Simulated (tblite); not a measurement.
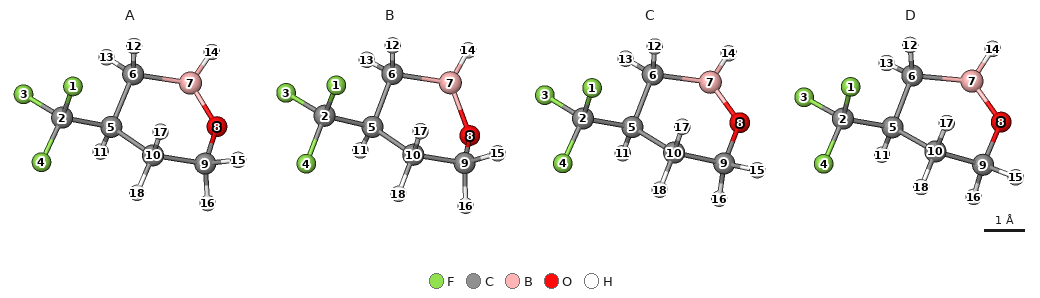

4 geometries from one relaxation of C$_{5}$H$_{8}$BF$_{3}$O, in shuffled order. Style: ball-and-stick. Shown at a tilt.

All numbers below come from GFN2-xTB geometry optimisation, gas phase (tblite). 

### Order the frames from highest to lowest energy.

B, A, C, D. They are steps 0, 9, 28, 74, at +1.207 eV, +0.161 eV, +0.032 eV relative to the last. H15 moves most after the best rigid fit: 0.62 Å. By element the largest moves are H 0.62 Å, O 0.58 Å, C 0.16 Å, F 0.16 Å, B 0.07 Å. Near-neighbour distances that change, for instance: B7–O8 1.438 → 1.324 Å, C2–F3 1.399 → 1.342 Å, C2–F4 1.395 → 1.347 Å, C5–C10 1.495 → 1.531 Å. Among the angles between lasting bonds that change: B7–O8–C9 112.5° → 123.8°, C5–C10–C9 115.3° → 109.6°, F1–C2–F3 112.0° → 106.5°. Among other motions, torsion angles change about O8–C9 by about 60°, B7–O8 by about 40°, C9–C10 by about 40°. After 74 geometry steps the energy has fallen by 1.207 eV.

Run time: the GFN2-xTB geometry optimisation behind this (18 atoms in its input) took 0.84 s of wall time on one thread of Arm Neoverse N1, with a peak memory of 0.18 GiB. The host was shared with other jobs, which can slow a run.
